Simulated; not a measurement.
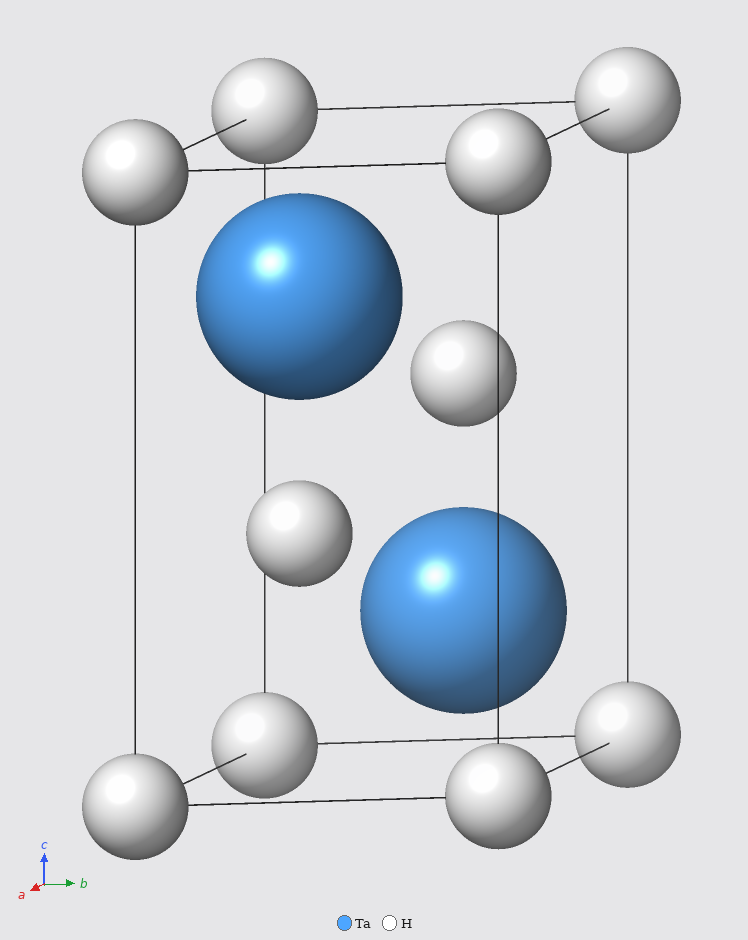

A spheres-only rendering, viewed slightly off an axis. Atoms at the boundary of the conventional unit cell (the box) are drawn once for each face, edge or corner they touch.

Ta$_{2}$H$_{3}$, space group P-3m1 (No. 164), a = 3.063 Å, b = 3.063 Å, c = 5.367 Å, α = 90.00°, β = 90.00°, γ = 120.00°. Its origin is a structure type filled with these elements by a generator (whether the compound takes this form wasn't checked). Earlier steps of the study, as a rule a relaxation of our own, may have changed the cell and positions, so they can lie some per cent off the listed ones. It was run through an electronic-structure code as a DFT input.

This one geometry was computed with an electronic-structure code (DFT, plane waves, PAW) at three levels of theory: PBE, PBE with spin-orbit coupling and r2SCAN.

### Which level gives the highest pressure at this volume, and what does that say about its equilibrium volume?

Highest: PBE (0.0 GPa) and PBE with spin-orbit coupling (-0.2 GPa), which points to the largest equilibrium volume. Lowest, with the smallest volume: r2SCAN (-3.3 GPa). Levels within 0.5 GPa of each other can't be told apart.

### How does the band gap change with the level of theory?

All levels give a metal.

### Collect the results in a table.

| level | cutoff (eV) | k-mesh of the run's cell | gap (eV) | pressure (GPa) |
| --- | --- | --- | --- | --- |
| PBE | 420 | 12×12×8 | metal | 0.0 |
| PBE with spin-orbit coupling | 420 | 12×12×8 | metal | -0.2 |
| r2SCAN | 500 | 12×12×8 | metal | -3.3 |

Gaps are taken on the k-mesh, the band path or extra points of each run.

Wall times with 5 atoms in the input: PBE single point with spin-orbit coupling, 46 s; PBE single point, 74 s; r2SCAN single point, 81 s. They ran on one thread of Intel Xeon at 2.8 GHz (Skylake/Cascade Lake). Launch command: `dft run input.yaml --threads 1 --pin off --max-ram 2560MiB --backend cpu --events-out ev --progress --plain --runs-dir out`. Each time covers all that its run computed. The hosts were shared, and the program was a development build.
